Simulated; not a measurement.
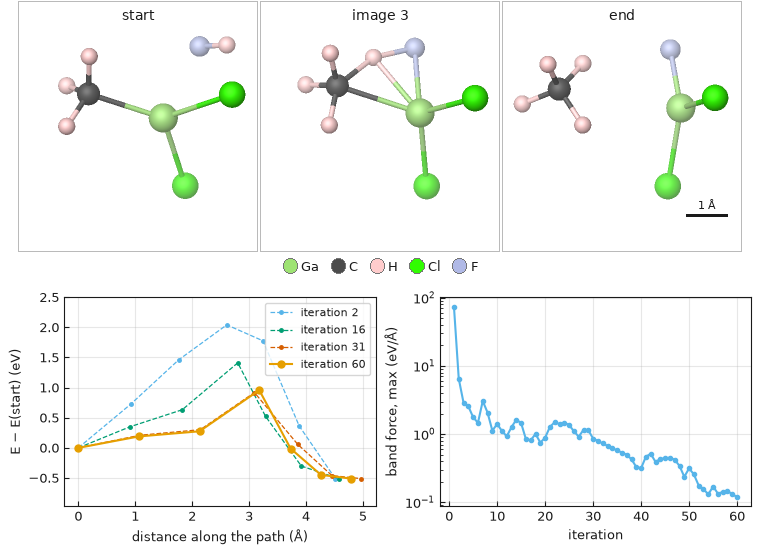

A search for the minimum-energy path of CH$_{4}$Cl$_{2}$FGa by the nudged elastic band. Images are numbered from 0 (start) to 6 (end). The plot follows the band through its iterations. Style: ball-and-stick. Shown at a tilt.

The calculation used RKS B3LYP/def2-SVP. Set-up: 5 movable images; climbing image from the first iteration; force threshold 0.03 eV/Å; iteration limit 60; optimiser FIRE; starting path through a guess of the saddle point.

**How did the profile develop, and is the result final?**

The result isn't final. The band hadn't converged when the run stopped after 60 iterations. The largest component of the band force went from 74 to 0.12 eV/Å. The barrier read from it is provisional, though the highest image hardly moved in the last two iterations. The first iteration put the highest image at 10.01 eV. The energy climbs by 0.96 eV to image 3 and then falls by 1.47 eV, so the end point sits at −0.51 eV.

Cost: 7.3 min on 4 threads of Intel(R) Xeon(R) Platinum 8488C (Sapphire Rapids) (shared host), peak memory 0.32 GiB.
